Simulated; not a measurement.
# Ru(0001) / 3 layers Re(0001) / Ru(0001): conductance against the span of the density's k-mesh, part 2 of 2

Aim: how far does the span of the density's k-mesh move the conductance of Ru(0001) / 3 layers Re(0001) / Ru(0001), and what does each rung cost?

unnamed code; plane-wave DFT, PBE, PAW files; ballistic transport by layer matching (Landauer), zero bias.

So far, transmission per spin nearest the Fermi level: step 4 (rung 3) 0.850; step 5 (k-mesh 12×12×1) 0.849. Also lead conductance per cell (G₀): step 4 1.30; step 5 1.36.

### Step 6. Rung 5

This rung of a ladder sets the span of the density's k-mesh to 40 Å.

input.yaml reads:

```yaml
crystal:
  lattice:
    - [2.7058, 0.0, 0.0]
    - [-1.3529, 2.3432915376, 0.0]
    - [0.0, 0.0, 26.2304745816]
  atoms:
    - { symbol: Ru, position: [0.3333333333, 0.6666666667, 0.0408103558] }
    - { symbol: Ru, position: [0.6666666667, 0.3333333333, 0.1224310673] }
    - { symbol: Ru, position: [0.3333333333, 0.6666666667, 0.2040517789] }
    - { symbol: Ru, position: [0.6666666667, 0.3333333333, 0.2856724905] }
    - { symbol: Re, position: [0.3333333333, 0.6666666667, 0.3707184456] }
    - { symbol: Re, position: [0.6666666667, 0.3333333333, 0.4591896442] }
    - { symbol: Re, position: [0.3333333333, 0.6666666667, 0.5476608429] }
    - { symbol: Ru, position: [0.6666666667, 0.3333333333, 0.632706798] }
    - { symbol: Ru, position: [0.3333333333, 0.6666666667, 0.7143275095] }
    - { symbol: Ru, position: [0.6666666667, 0.3333333333, 0.7959482211] }
    - { symbol: Ru, position: [0.3333333333, 0.6666666667, 0.8775689327] }
    - { symbol: Ru, position: [0.6666666667, 0.3333333333, 0.9591896442] }
kpoints:
  mp_grid: { grid: [18, 18, 1] }
hamiltonian:
  xc: pbe
scf:
  occupations: { method: fermi_dirac, width: 0.1 }
output:
  transmission:
    leads: [[0, 2]]
    kmesh: [20, 20]
    e_range: [-0.27, 0.27]
    de: 0.036
```

Command:

```console
$ dft run input.yaml --threads 4 --pin off --max-ram 8192MiB --backend cpu --events-out ev --progress --plain --runs-dir out
```

Numbers of over 12 decimals in the logs are rounded to 6 here.

The program printed:

```text
[...]
Crystal: 12 atoms, lattice volume = 166.314 Å³
Basis set: ecut = 420 eV, 3309 PW (Γ)
Bands: 114, of which v1, the nominal top of the filled ones, is band 95 counted from 1 (94 counted from 0)
Symmetry: 12 space group operations
[...]
k-points: 37 of 324 (time reversal used)
[...]
--- Transmission ---
  basis      : 55 plane waves across, 48 finite elements along
  points     : 44, standing for a mesh of 20 x 20
[...]
filled         : 27.7 meV under the level at which it is neutral
    channels       : 1.320000e0 a spin
[...]
slowest decay  : 0.0934 /Å at (0.2500, 0.2000)
  junction   : crystal 0 to crystal 0, -0.70 to 21.25 Å
    transmission   : 8.489604e-1 a spin
[...]
resistance     : 3.4544e-4 Ω µm² beyond half of each lead's own
[key lines of the parts left out:]
SCF converged after 9 iterations
Free energy (F): -85512.512380 eV
Fermi energy:    23.695937 eV
```

It took 55 s on 4 threads of Arm Neoverse V2, shared host; peak memory 0.93 GiB.

Numbers from this step:

* free energy: -85512.5124 eV
* energy at zero smearing: -85512.3381 eV
* Fermi energy: 23.70 eV
* step of the lead's potential: 8.7 meV
* ballistic conductance of the lead: 1.63e15 S/m²
* estimated errors of the lead's conductance: 0, 8, 2.9 % (band edges, k-mesh, distance from neutral)
* lead conductance per cell: 1.333 G₀
* junction conductance per cell: 0.8531 G₀
* estimated errors of the junction's conductance: 0.1, 0.3, 8.5, 3.2, 0.3 % (energy step, band edges, k-mesh, leads' steps, distance from neutral)
* area resistance that the stack adds (contact term taken off, spin by spin): 0.3454 fΩ m²

Per spin. Transmission, zone mean against energy, zero at the Fermi level:

| energy (eV) | transmission, zone mean |
| --- | --- |
| -0.270 | 1.01 |
| -0.234 | 0.972 |
| -0.198 | 0.915 |
| -0.162 | 0.854 |
| -0.126 | 0.835 |
| -0.090 | 0.853 |
| -0.054 | 0.858 |
| -0.018 | 0.849 |
| 0.018 | 0.849 |
| 0.054 | 0.867 |
| 0.090 | 0.867 |
| 0.126 | 0.827 |
| 0.162 | 0.822 |
| 0.198 | 0.821 |
| 0.234 | 0.815 |
| 0.270 | 0.761 |

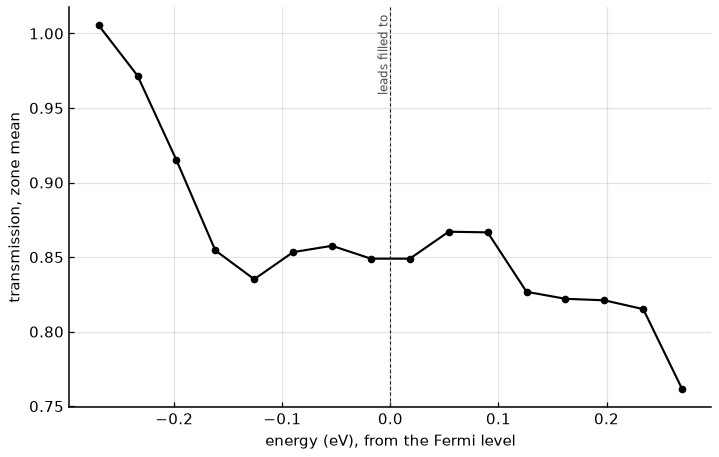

Transmission, zone mean, plotted against energy.

The conductance of the junction is 1.0e15 S/m², 0.096 % under the 1.0e15 S/m² of the last finished run, within the error estimates, leads' steps apart, of 8.3 and 8.5 %.

### Step 7. Rung 6

This rung of a ladder sets the span of the density's k-mesh to 60 Å.

Changes to input.yaml since step 6:

```diff
@@ -19,3 +19,3 @@
 kpoints:
-  mp_grid: { grid: [18, 18, 1] }
+  mp_grid: { grid: [26, 26, 1] }
 hamiltonian:
```

The program printed:

```text
[...]
Crystal: 12 atoms, lattice volume = 166.314 Å³
Basis set: ecut = 420 eV, 3309 PW (Γ)
Bands: 114, of which v1, the nominal top of the filled ones, is band 95 counted from 1 (94 counted from 0)
Symmetry: 12 space group operations
[...]
k-points: 70 of 676 (time reversal used)
[...]
--- Transmission ---
  basis      : 55 plane waves across, 48 finite elements along
  points     : 44, standing for a mesh of 20 x 20
[...]
filled         : 19.9 meV under the level at which it is neutral
    channels       : 1.320000e0 a spin
[...]
slowest decay  : 0.0942 /Å at (0.2500, 0.2000)
  junction   : crystal 0 to crystal 0, -0.70 to 21.25 Å
    transmission   : 8.486649e-1 a spin
[...]
resistance     : 3.4908e-4 Ω µm² beyond half of each lead's own
[key lines of the parts left out:]
SCF converged after 9 iterations
Free energy (F): -85512.511704 eV
Fermi energy:    23.698490 eV
```

Run time: 75 s. Hardware: 4 threads; peak memory 1.2 GiB.

This step gave:

* free energy: -85512.5117 eV
* energy at zero smearing: -85512.3399 eV
* step of the lead's potential: 13.4 meV
* ballistic conductance of the lead: 1.64e15 S/m²
* estimated errors of the lead's conductance: 0, 8.1, 2.2 % (band edges, k-mesh, distance from neutral)
* lead conductance per cell: 1.343 G₀
* junction conductance per cell: 0.8540 G₀
* estimated errors of the junction's conductance: 0.1, 0.3, 8.4, 6.6, 0.2 % (energy step, band edges, k-mesh, leads' steps, distance from neutral)
* area resistance that the stack adds (contact term taken off, spin by spin): 0.3491 fΩ m²

Per spin. The transmission, zone mean by energy, zero at the Fermi level:

| energy (eV) | transmission, zone mean |
| --- | --- |
| -0.270 | 1.00 |
| -0.234 | 0.965 |
| -0.198 | 0.913 |
| -0.162 | 0.855 |
| -0.126 | 0.839 |
| -0.090 | 0.854 |
| -0.054 | 0.858 |
| -0.018 | 0.848 |
| 0.018 | 0.849 |
| 0.054 | 0.874 |
| 0.090 | 0.860 |
| 0.126 | 0.825 |
| 0.162 | 0.821 |
| 0.198 | 0.819 |
| 0.234 | 0.793 |
| 0.270 | 0.766 |

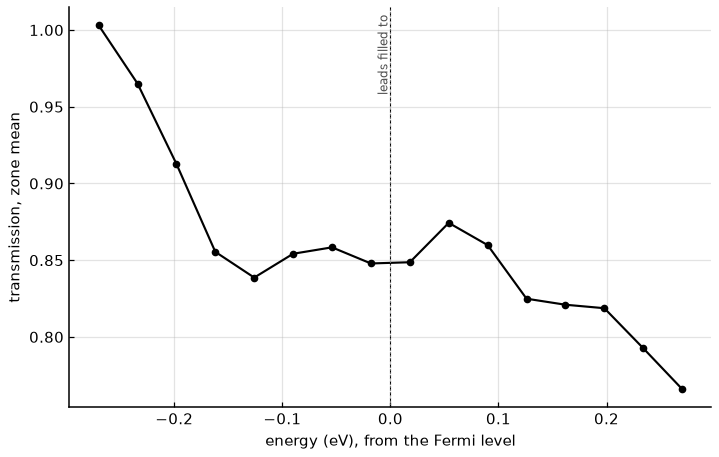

Transmission, zone mean against energy.

The conductance of the junction is 1.0e15 S/m², 0.11 % over the 1.0e15 S/m² of the last finished run, within the error estimates, leads' steps apart, of 8.5 and 8.4 %.

### Step 8. The ladder

Times are for 4 threads of Arm Neoverse V2, shared host. The runs compared:

| no. | rung (Å) | conductance of the junction (S/m²) | area resistance that the stack adds (contact term taken off, spin by spin) (fΩ m²) | time | memory (GiB) |
| --- | --- | --- | --- | --- | --- |
| 1 | 18 | 1.04e15 | 0.3328 | 43 s | 0.69 |
| 2 | 27 | 1.04e15 | 0.3544 | 45 s | 0.79 |
| 3 | 40 | 1.04e15 | 0.3454 | 55 s | 0.93 |
| 4 | 60 | 1.04e15 | 0.3491 | 75 s | 1.2 |

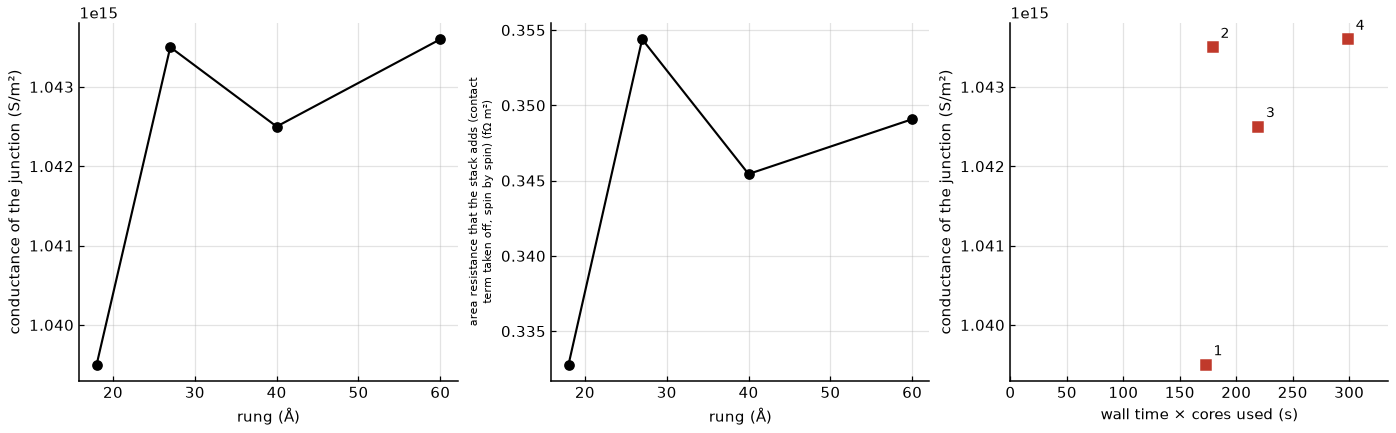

The series as plots; the last panel sets the first result against cost, with the runs numbered as in the table.

The runs together. Table of transmission, zone mean by energy, zero at the Fermi level:

| energy (eV) | 18 | 27 | 40 | 60 |
| --- | --- | --- | --- | --- |
| -0.270 | 1.04 | 1.00 | 1.01 | 1.00 |
| -0.234 | 1.00 | 0.959 | 0.972 | 0.965 |
| -0.198 | 0.956 | 0.894 | 0.915 | 0.913 |
| -0.162 | 0.904 | 0.843 | 0.854 | 0.855 |
| -0.126 | 0.848 | 0.847 | 0.835 | 0.839 |
| -0.090 | 0.852 | 0.856 | 0.853 | 0.854 |
| -0.054 | 0.849 | 0.858 | 0.858 | 0.858 |
| -0.018 | 0.850 | 0.849 | 0.849 | 0.848 |
| 0.018 | 0.848 | 0.848 | 0.849 | 0.849 |
| 0.054 | 0.853 | 0.863 | 0.867 | 0.874 |
| 0.090 | 0.856 | 0.855 | 0.867 | 0.860 |
| 0.126 | 0.877 | 0.822 | 0.827 | 0.825 |
| 0.162 | 0.859 | 0.820 | 0.822 | 0.821 |
| 0.198 | 0.834 | 0.811 | 0.821 | 0.819 |
| 0.234 | 0.854 | 0.787 | 0.815 | 0.793 |
| 0.270 | 0.827 | 0.755 | 0.761 | 0.766 |

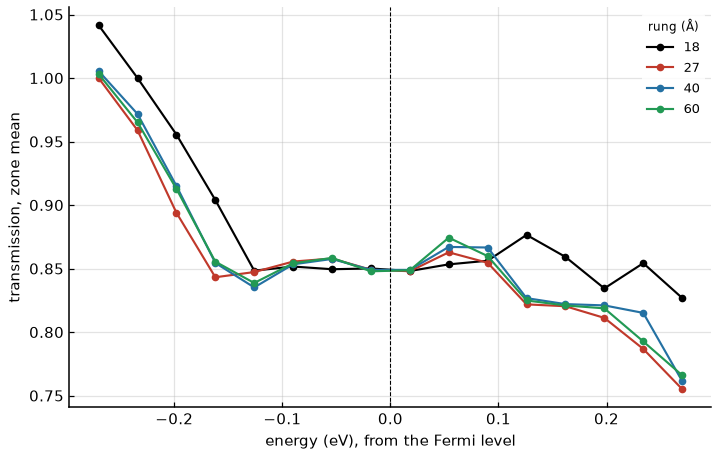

Transmission, zone mean against energy.

### Step 9. Summary of results

```json
{
  "conductance, span of the density's k-mesh 18": "1.040×10¹⁵ S/m²",
  "conductance, span of the density's k-mesh 27": "1.044×10¹⁵ S/m²",
  "conductance, span of the density's k-mesh 40": "1.042×10¹⁵ S/m²",
  "conductance, span of the density's k-mesh 60": "1.044×10¹⁵ S/m²"
}
```

In words: Over the ladder the conductance spans 7.2 %. Distance from the last rung (60, 75 s): 8: 3.6 % in 39 s; 12: 3.4 % in 40 s; 18: 0.39 % in 43 s; 27: 0.0096 % in 45 s; 40: 0.11 % in 55 s. From 18 on, every rung lies within 2 % of the last, at 58 % of its time. The area resistance, a difference of two terms and so more sensitive, spans 0.333 to 0.354 fΩ m² over the rungs at advised settings. The last rung is a reference, not a proven limit, and errors from the settings that all rungs share don't show in this ladder. Spin-orbit coupling is left out, which matters for Re. Among the rungs at advised settings, the program's error estimate for the conductance, leads' steps apart, is near 8.9 %. Re(0001) is compressed by 2.0 % in plane to fit Ru(0001), at its own atomic volume.

[Logs are printed without paths, hosts, clocks, repeated set-up lines and the standing remarks that a program may print on its own settings, such as how far it seeks lower states.]

[Hosts, paths, dates, database ids (printed as entryN), source tags and the programs' standing remarks are cut or masked in the printed files.]
